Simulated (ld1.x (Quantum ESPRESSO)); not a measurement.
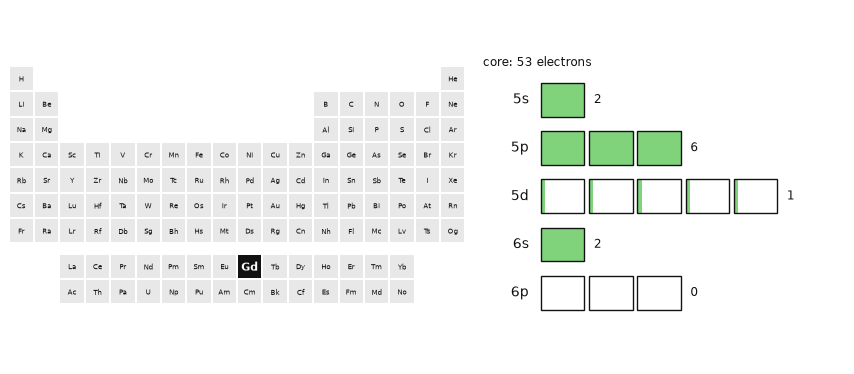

**Figure 1.** Left, the place of gadolinium in the periodic table; right, the valence shells of the reference configuration: a box for each of the 2l + 1 orbitals, shaded by the share of the shell that is filled, with the electron count at the right.

Pseudopotential generation: Gd (part 1 of 2)

Gadolinium (Gd, Z = 64), core [Kr] 4d10 4f7, reference valence 5s2 5p6 5d1 6s2 6p0, valence charge 11. Computed at this level: ultrasoft potential, Wu–Cohen, scalar-relativistic, made with ld1.x (Quantum ESPRESSO) 7.5.

**The input**
```
 &input
   title='Gd', zed=64., rel=1, dft='WC', iswitch=3,
   config='[Xe] 4f7 5d1 6s2 6p0',
   nld=3, rlderiv=3.90, eminld=-6.0, emaxld=5.0, deld=0.02
 /
 &inputp
   pseudotype=3, tm=.true., lloc=-2, rcloc=1.65,
   nlcc=.true., rcore=1.56,
   which_augfun='PSQ', rmatch_augfun_nc=.true.,
   file_pseudopw='Gd.UPF', file_wfcaegen='ae.wfc', file_wfcncgen='nc.wfc', file_beta='beta', file_chi='chi', file_wfcusgen='us.wfc'
 /
6
5S  1  0   2.00   0.00  2.05  2.20  0.0
6S  2  0   2.00   0.00  2.05  2.20  0.0
5P  2  1   6.00   0.00  2.25  2.90  0.0
6P  3  1   0.00   0.00  2.25  2.90  0.0
5D  3  2   1.00   0.00  3.00  3.60  0.0
5D  3  2   0.00   0.50  3.00  3.60  0.0
 &test
   configts(1)='5s2 5p6 5d1 6s2 6p0'
 /
```

**Input of the test run**
```
 &input
   title='Gd', zed=64., rel=1, dft='WC', iswitch=2,
   config='[Xe] 4f7 5d1 6s2 6p0'
 /
 &test
   file_pseudo='Gd.UPF', nconf=8,
   configts(1)='5s2 5p6 5d1 6s2 6p0',
   configts(2)='5s2 5p6 5d1 6s1 6p0',
   configts(3)='5s2 5p6 5d1 6s0 6p0',
   configts(4)='5s2 5p6 5d0 6s0 6p0',
   configts(5)='5s1 5p6 5d1 6s2 6p0',
   configts(6)='5s2 5p6 5d1 6s0 6p2',
   configts(7)='5s2 5p6 5d1.5 6s1.5 6p0',
   configts(8)='5s2 5p6 5d1 6s0 6p1'
 /
```

Launched with:
```bash
ld1.x < Gd.in > Gd.out
```

**Log**
```
     Program LD1 v.7.5
     --------------------------- All-electron run ----------------------------

     Gd
     scalar relativistic calculation

     atomic number is 64.00
     dft =WC   lsd =0 sic =0 latt =0  beta=0.20 tr2=1.0E-14
     Exchange-correlation= WC
                           (   1   4  11   4   0   0   0)
     mesh =1263 r(mesh) = 101.10069 a.u. xmin = -7.00 dx = 0.01250
     1 Ry =  13.60569312 eV, c = 137.03599908

     n l     nl                  e(Ry)          e(Ha)          e(eV)
     1 0     1S 1( 2.00)     -3682.2691     -1841.1346    -50099.8238
     2 0     2S 1( 2.00)      -607.9828      -303.9914     -8272.0273
     2 1     2P 1( 6.00)      -541.0896      -270.5448     -7361.8993
     3 0     3S 1( 2.00)      -134.7718       -67.3859     -1833.6633
     3 1     3P 1( 6.00)      -114.0497       -57.0249     -1551.7255
     4 0     4S 1( 2.00)       -27.1337       -13.5668      -369.1726
     4 1     4P 1( 6.00)       -20.3021       -10.1510      -276.2239
     3 2     3D 1(10.00)       -86.6775       -43.3388     -1179.3081
     5 0     5S 1( 2.00)        -3.6561        -1.8280       -49.7437
     5 1     5P 1( 6.00)        -2.0032        -1.0016       -27.2552
     4 2     4D 1(10.00)       -10.8511        -5.4256      -147.6369
     4 3     4F 1( 7.00)        -0.6402        -0.3201        -8.7098
     5 2     5D 1( 1.00)        -0.1876        -0.0938        -2.5530
     6 0     6S 1( 2.00)        -0.3055        -0.1527        -4.1560
     6 1     6P 1( 0.00)        -0.0955        -0.0478        -1.2995

     final scf error:  2.9E-15 reached in  36 iterations

     Etot =  -22540.324319 Ry,  -11270.162159 Ha, -306676.735575 eV

     Ekin =   24205.332354 Ry,   12102.666177 Ha,  329330.323946 eV
     Encl =  -54988.079457 Ry,  -27494.039729 Ha, -748150.934516 eV
     Eh   =    8737.525972 Ry,    4368.762986 Ha,  118880.097024 eV
     Exc  =    -495.103187 Ry,    -247.551594 Ha,   -6736.222029 eV

     normalization and overlap integrals

     s(1S/1S) =  1.000000  <r> =   0.0219  <r2> =    0.0007  r(max) =   0.0140
     s(2S/2S) =  1.000000  <r> =   0.0933  <r2> =    0.0103  r(max) =   0.0794
     s(2P/2P) =  1.000000  <r> =   0.0824  <r2> =    0.0083  r(max) =   0.0642
     s(3S/3S) =  1.000000  <r> =   0.2444  <r2> =    0.0683  r(max) =   0.2239
     s(3P/3P) =  1.000000  <r> =   0.2430  <r2> =    0.0684  r(max) =   0.2212
     s(4S/4S) =  1.000000  <r> =   0.5529  <r2> =    0.3449  r(max) =   0.5174
     s(4P/4P) =  1.000000  <r> =   0.5852  <r2> =    0.3895  r(max) =   0.5372
     s(3D/3D) =  1.000000  <r> =   0.2212  <r2> =    0.0575  r(max) =   0.1811
     s(5S/5S) =  1.000000  <r> =   1.3320  <r2> =    1.9962  r(max) =   1.1956
     s(5P/5P) =  1.000000  <r> =   1.5613  <r2> =    2.7719  r(max) =   1.3547
     s(4D/4D) =  1.000000  <r> =   0.6360  <r2> =    0.4692  r(max) =   0.5577
     s(4F/4F) =  1.000000  <r> =   0.8661  <r2> =    0.9900  r(max) =   0.5647
     s(5D/5D) =  1.000000  <r> =   2.8372  <r2> =    9.9620  r(max) =   1.9711
     s(6S/6S) =  1.000000  <r> =   3.9581  <r2> =   17.7874  r(max) =   3.3741
     s(6P/6P) =  1.000000  <r> =   5.5743  <r2> =   35.9977  r(max) =   4.4979

     ------------------------ End of All-electron run ------------------------

     --------------------- Generating US pseudopotential ---------------------

      Generating local potential from pseudized AE potential:
      Matching radius rcloc =   1.6500
      Enforcing V''(0)=0 (lloc=-2)

      Local pseudo, rcloc= 1.634 Estimated cut-off energy=    11.89 Ry

      Computing core charge for nlcc:

       r > 1.57 : true rho core
       r < 1.57 : rho core = a sin(br)/r    a=   1.99  b=   1.69

      Integrated core pseudo-charge :   2.57
      Wfc-us  5S rcutus= 2.206  Estimated cut-off energy=    11.44 Ry
      Wfc-us  6S rcutus= 2.206  Estimated cut-off energy=    23.13 Ry
      Wfc-us  5P rcutus= 2.904  Estimated cut-off energy=    10.41 Ry
      Wfc-us  6P rcutus= 2.904  Estimated cut-off energy=    19.54 Ry
      Wfc-us  5D rcutus= 3.637  Estimated cut-off energy=     8.77 Ry
      Wfc-us  5D rcutus= 3.637  Estimated cut-off energy=    15.87 Ry

      Problem with multipole  6  2:  6  2 l3=  4      0.0000846

     Q pseudized with Bessel functions
     Expected ecutrho=      75.8243 due to l1=  1   l2=  2

     ------------------- End of pseudopotential generation -------------------

     --------------------------- All-electron run ----------------------------

     Gd
     scalar relativistic calculation

     atomic number is 64.00
     dft =WC   lsd =0 sic =0 latt =0  beta=0.20 tr2=1.0E-14
     Exchange-correlation= WC
                           (   1   4  11   4   0   0   0)
     mesh =1263 r(mesh) = 101.10069 a.u. xmin = -7.00 dx = 0.01250
     1 Ry =  13.60569312 eV, c = 137.03599908

     n l     nl                  e(Ry)          e(Ha)          e(eV)
     1 0     1S 1( 2.00)     -3682.2691     -1841.1346    -50099.8238
     2 0     2S 1( 2.00)      -607.9828      -303.9914     -8272.0273
     2 1     2P 1( 6.00)      -541.0896      -270.5448     -7361.8993
     3 0     3S 1( 2.00)      -134.7718       -67.3859     -1833.6633
     3 1     3P 1( 6.00)      -114.0497       -57.0249     -1551.7255
     4 0     4S 1( 2.00)       -27.1337       -13.5668      -369.1726
     4 1     4P 1( 6.00)       -20.3021       -10.1510      -276.2239
     3 2     3D 1(10.00)       -86.6775       -43.3388     -1179.3081
     5 0     5S 1( 2.00)        -3.6561        -1.8280       -49.7437
     5 1     5P 1( 6.00)        -2.0032        -1.0016       -27.2552
     4 2     4D 1(10.00)       -10.8511        -5.4256      -147.6369
     4 3     4F 1( 7.00)        -0.6402        -0.3201        -8.7098
     5 2     5D 1( 1.00)        -0.1876        -0.0938        -2.5530
     6 0     6S 1( 2.00)        -0.3055        -0.1527        -4.1560
     6 1     6P 1( 0.00)        -0.0955        -0.0478        -1.2995

     final scf error:  2.9E-15 reached in  36 iterations

     Etot =  -22540.324319 Ry,  -11270.162159 Ha, -306676.735575 eV

     Ekin =   24205.332354 Ry,   12102.666177 Ha,  329330.323946 eV
     Encl =  -54988.079457 Ry,  -27494.039729 Ha, -748150.934516 eV
     Eh   =    8737.525972 Ry,    4368.762986 Ha,  118880.097024 eV
     Exc  =    -495.103187 Ry,    -247.551594 Ha,   -6736.222029 eV

     normalization and overlap integrals

     s(1S/1S) =  1.000000  <r> =   0.0219  <r2> =    0.0007  r(max) =   0.0140
     s(2S/2S) =  1.000000  <r> =   0.0933  <r2> =    0.0103  r(max) =   0.0794
     s(2P/2P) =  1.000000  <r> =   0.0824  <r2> =    0.0083  r(max) =   0.0642
     s(3S/3S) =  1.000000  <r> =   0.2444  <r2> =    0.0683  r(max) =   0.2239
     s(3P/3P) =  1.000000  <r> =   0.2430  <r2> =    0.0684  r(max) =   0.2212
     s(4S/4S) =  1.000000  <r> =   0.5529  <r2> =    0.3449  r(max) =   0.5174
     s(4P/4P) =  1.000000  <r> =   0.5852  <r2> =    0.3895  r(max) =   0.5372
     s(3D/3D) =  1.000000  <r> =   0.2212  <r2> =    0.0575  r(max) =   0.1811
     s(5S/5S) =  1.000000  <r> =   1.3320  <r2> =    1.9962  r(max) =   1.1956
     s(5P/5P) =  1.000000  <r> =   1.5613  <r2> =    2.7719  r(max) =   1.3547
     s(4D/4D) =  1.000000  <r> =   0.6360  <r2> =    0.4692  r(max) =   0.5577
     s(4F/4F) =  1.000000  <r> =   0.8661  <r2> =    0.9900  r(max) =   0.5647
     s(5D/5D) =  1.000000  <r> =   2.8372  <r2> =    9.9620  r(max) =   1.9711
     s(6S/6S) =  1.000000  <r> =   3.9581  <r2> =   17.7874  r(max) =   3.3741
     s(6P/6P) =  1.000000  <r> =   5.5743  <r2> =   35.9977  r(max) =   4.4979

     ------------------------ End of All-electron run ------------------------

     Computing logarithmic derivative in   3.89575
     Computing logarithmic derivative in   3.89575
     Computing the partial wave expansion
     R is outside the sphere for l=    0 j= 0.00
     R is outside the sphere for l=    0 j= 0.00
     R is outside the sphere for l=    1 j= 0.00
     R is outside the sphere for l=    1 j= 0.00
     R is outside the sphere for l=    2 j= 0.00
     R is outside the sphere for l=    2 j= 0.00

     ---------------------- Testing the pseudopotential ----------------------

     Gd
     scalar relativistic calculation

     atomic number is 64.00   valence charge is 11.00
     dft =WC   lsd =0 sic =0 latt =0  beta=0.20 tr2=1.0E-14
     mesh =1263 r(mesh) = 101.10069 xmin = -7.00 dx = 0.01250

     n l     nl             e AE (Ry)        e PS (Ry)    De AE-PS (Ry)
     1 0     5S   1( 2.00)       -3.65609       -3.65607       -0.00002
     2 1     5P   1( 6.00)       -2.00322       -2.00321       -0.00001
     3 2     5D   1( 1.00)       -0.18764       -0.18764       -0.00000
     2 0     6S   1( 2.00)       -0.30546       -0.30546       -0.00001
     3 1     6P   1( 0.00)       -0.09551       -0.09551        0.00000

     eps = 3.7E-15  iter =  6

     Etot =  -22540.324319 Ry,  -11270.162159 Ha, -306676.735575 eV
     Etotps =   -77.303196 Ry,     -38.651598 Ha,   -1051.763563 eV

     Ekin =      14.613942 Ry,       7.306971 Ha,     198.832813 eV
     Encl =    -148.626205 Ry,     -74.313103 Ha,   -2022.162542 eV
     Ehrt =      57.178197 Ry,      28.589098 Ha,     777.948998 eV
     Ecxc =     -12.922653 Ry,      -6.461327 Ha,    -175.821652 eV
     (Ecc =      -2.029772 Ry,      -1.014886 Ha,     -27.616454 eV)
     Epseu=      12.453524 Ry,       6.226762 Ha,     169.438819 eV

     ---------------------- End of pseudopotential test ----------------------
```

**Output of the test run (extracts)**
```
     ---------------------- Testing the pseudopotential ----------------------

     Gd
     scalar relativistic calculation

     atomic number is 64.00   valence charge is 11.00
     dft =WC   lsd =0 sic =0 latt =0  beta=0.20 tr2=1.0E-14
     mesh =1263 r(mesh) = 101.10069 xmin = -7.00 dx = 0.01250

     n l     nl             e AE (Ry)        e PS (Ry)    De AE-PS (Ry)
     1 0     5S   1( 2.00)       -3.65609       -3.65607       -0.00002
     2 1     5P   1( 6.00)       -2.00322       -2.00321       -0.00001
     3 2     5D   1( 1.00)       -0.18764       -0.18764       -0.00000
     2 0     6S   1( 2.00)       -0.30546       -0.30546       -0.00001
     3 1     6P   1( 0.00)       -0.09551       -0.09551        0.00000

     eps = 3.7E-15  iter =  6

     Etot =  -22540.324319 Ry,  -11270.162159 Ha, -306676.735574 eV
     Etotps =   -77.303196 Ry,     -38.651598 Ha,   -1051.763563 eV

     Ekin =      14.613942 Ry,       7.306971 Ha,     198.832813 eV
     Encl =    -148.626205 Ry,     -74.313103 Ha,   -2022.162542 eV
     Ehrt =      57.178197 Ry,      28.589098 Ha,     777.948998 eV
     Ecxc =     -12.922653 Ry,      -6.461327 Ha,    -175.821652 eV
     (Ecc =      -2.029772 Ry,      -1.014886 Ha,     -27.616454 eV)
     Epseu=      12.453524 Ry,       6.226762 Ha,     169.438819 eV

     ---------------------- End of pseudopotential test ----------------------

     ---------------------- Testing the pseudopotential ----------------------

     Gd
     scalar relativistic calculation

     atomic number is 64.00   valence charge is 11.00
     dft =WC   lsd =0 sic =0 latt =0  beta=0.20 tr2=1.0E-14
     mesh =1263 r(mesh) = 101.10069 xmin = -7.00 dx = 0.01250

     n l     nl             e AE (Ry)        e PS (Ry)    De AE-PS (Ry)
     1 0     5S   1( 2.00)       -4.12416       -4.11015       -0.01401  !
     2 1     5P   1( 6.00)       -2.47073       -2.45705       -0.01369  !
     3 2     5D   1( 1.00)       -0.61949       -0.61221       -0.00728  !
     2 0     6S   1( 1.00)       -0.68142       -0.67828       -0.00314
     3 1     6P   1( 0.00)       -0.41628       -0.41306       -0.00322

     eps = 7.9E-15  iter = 18

     Etot =  -22539.833844 Ry,  -11269.916922 Ha, -306670.062330 eV
     Etotps =   -76.813887 Ry,     -38.406943 Ha,   -1045.106168 eV
     dEtot_ae =       0.490474 Ry
     dEtot_ps =       0.489310 Ry,   Delta E=       0.001165 Ry

     Ekin =      13.985151 Ry,       6.992576 Ha,     190.277676 eV
     Encl =    -143.685888 Ry,     -71.842944 Ha,   -1954.946098 eV
     Ehrt =      52.472513 Ry,      26.236256 Ha,     713.924909 eV
     Ecxc =     -12.657824 Ry,      -6.328912 Ha,    -172.218465 eV
     (Ecc =      -2.029772 Ry,      -1.014886 Ha,     -27.616454 eV)
     Epseu=      13.072161 Ry,       6.536080 Ha,     177.855810 eV

     ---------------------- End of pseudopotential test ----------------------
```

(Continued in part 2.) Outcome of the run: generated, but the overlap operator is not positive, so unusable.

Timing: the calculation behind this needed 1.9 s (wall time) on one thread (processor not recorded).
